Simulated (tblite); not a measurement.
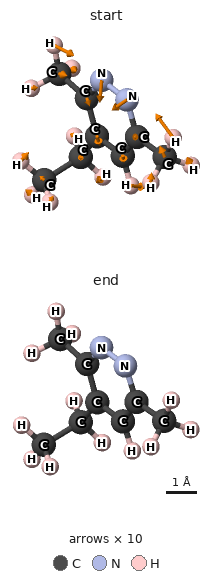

The structure of C$_{8}$H$_{12}$N$_{2}$ before (top) and after (bottom) a relaxation, at one scale. The orange arrows give the displacements, 10 times their true length.

A ball-and-stick model, seen from a free direction.

Computed with tblite 0.8.0, GFN2-xTB geometry optimisation, gas phase. 

Question: Describe what moved and what it gained.

Answer: An H atom moves most after the best rigid fit: 0.11 Å. Largest moves by element: H 0.11 Å, N 0.08 Å, C 0.05 Å. Among the contacts that change: N–N 1.364 → 1.299 Å, C–N 1.358 → 1.321 Å, C–C 1.521 → 1.500 Å, C–H 1.102 → 1.086 Å. The energy falls by 20.3 kJ/mol in 42 geometry steps.
